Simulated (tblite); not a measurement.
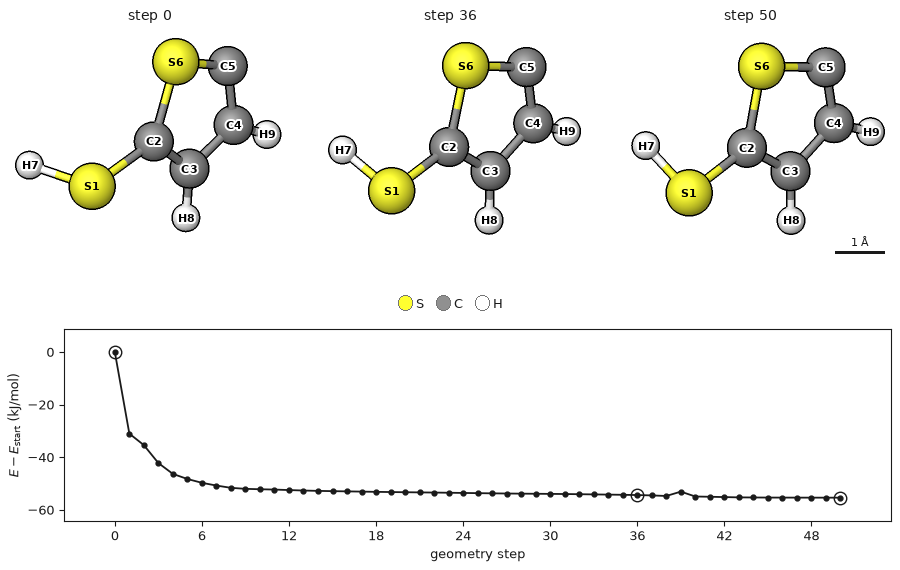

Frames of a relaxation of C$_{4}$H$_{3}$S$_{2}$ (multiplicity 2), marked on the history of the run. A ball-and-stick model, seen at a tilt.

These are results of GFN2-xTB geometry optimisation, gas phase (tblite), not measurements. 

> What happens along the run?

After 50 geometry steps the energy has fallen by 55.3 kJ/mol. H7 moves most after the best rigid fit: 0.58 Å. By element the largest moves are H 0.58 Å, S 0.31 Å, C 0.25 Å. Some distances before and after: C5–S6 1.570 → 1.696 Å, S1–H7 1.402 → 1.334 Å, S1–C2 1.800 → 1.747 Å, C3–C4 1.381 → 1.421 Å. Bond angles that change, for instance: C2–S1–H7 113.3° → 96.3°, S1–C2–S6 127.4° → 121.9°, S1–C2–C3 121.6° → 126.1°. Among other motions, torsion angles change about S1–C2 by about 35°. From step 0 to 36: H7 moves most (0.42 Å), energy −54.3 kJ/mol. From step 36 to 50: H7 moves most (0.24 Å), energy −1.00 kJ/mol.

```json
{"step": "0", "E − E(0), kJ/mol": "0.00"}
{"step": "1", "E − E(0), kJ/mol": "-31.01"}
{"step": "2", "E − E(0), kJ/mol": "-35.37"}
{"step": "3", "E − E(0), kJ/mol": "-42.18"}
{"step": "4", "E − E(0), kJ/mol": "-46.31"}
{"step": "5", "E − E(0), kJ/mol": "-48.25"}
{"step": "6", "E − E(0), kJ/mol": "-49.70"}
{"step": "7", "E − E(0), kJ/mol": "-50.74"}
{"step": "8", "E − E(0), kJ/mol": "-51.60"}
{"step": "9", "E − E(0), kJ/mol": "-51.99"}
{"step": "10", "E − E(0), kJ/mol": "-52.14"}
{"step": "12", "E − E(0), kJ/mol": "-52.45"}
{"step": "14", "E − E(0), kJ/mol": "-52.77"}
{"step": "16", "E − E(0), kJ/mol": "-52.95"}
{"step": "18", "E − E(0), kJ/mol": "-53.13"}
{"step": "21", "E − E(0), kJ/mol": "-53.34"}
{"step": "23", "E − E(0), kJ/mol": "-53.47"}
{"step": "25", "E − E(0), kJ/mol": "-53.63"}
{"step": "27", "E − E(0), kJ/mol": "-53.77"}
{"step": "29", "E − E(0), kJ/mol": "-53.86"}
{"step": "31", "E − E(0), kJ/mol": "-53.96"}
{"step": "33", "E − E(0), kJ/mol": "-54.11"}
{"step": "35", "E − E(0), kJ/mol": "-54.26"}
{"step": "37", "E − E(0), kJ/mol": "-54.49"}
{"step": "39", "E − E(0), kJ/mol": "-53.05"}
{"step": "42", "E − E(0), kJ/mol": "-55.12"}
{"step": "44", "E − E(0), kJ/mol": "-55.27"}
{"step": "46", "E − E(0), kJ/mol": "-55.32"}
{"step": "48", "E − E(0), kJ/mol": "-55.34"}
{"step": "50", "E − E(0), kJ/mol": "-55.35"}
```

Cost: the GFN2-xTB geometry optimisation behind this (9 atoms in its input) took 0.25 s on one thread of Arm Neoverse V1, with a peak memory of 0.18 GiB. The host was shared, so the time is rough.
